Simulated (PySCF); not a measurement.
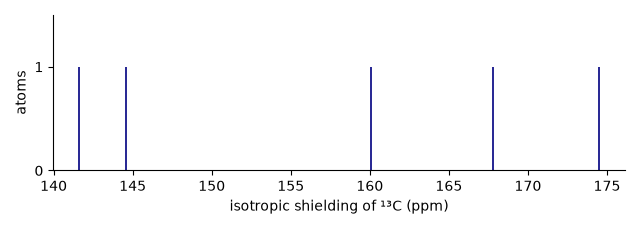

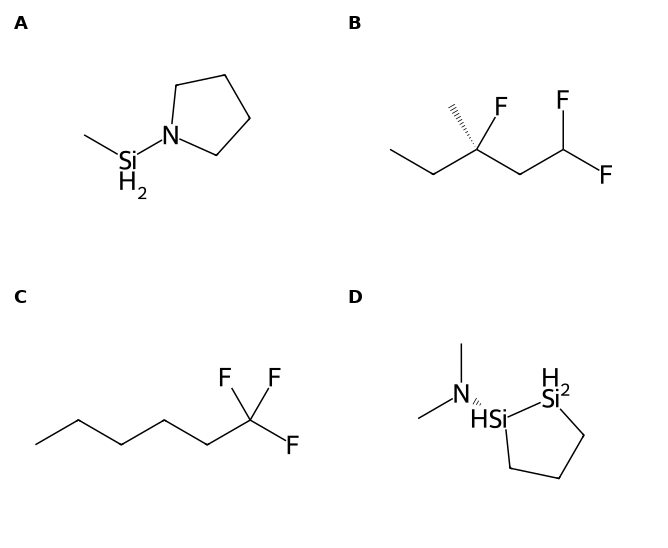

The sticks are computed shieldings of one of the molecules, for one fixed geometry (PBE0-D3(BJ)/def2-SVP) with near-equal lines merged to their mean. Low shielding means a high chemical shift. Method: GIAO ωB97X-D/pcSseg-1 NMR shielding, non-relativistic, gas phase (PySCF 2.14.0).

Question: Which molecule gives this pattern?

Answer: D, `CN(C)[Si@H]1CCC[SiH2]1`. Its 5 C atoms give lines at 141.6, 144.6, 160.1, 167.8, 174.5 ppm.

Time and hardware: 4 timed runs behind this (wB97X-D/pcSseg-1 NMR shielding) needed 25 to 60 s of wall time each, on one thread of various AMD EPYC and Arm Neoverse processors. Shared hosts.
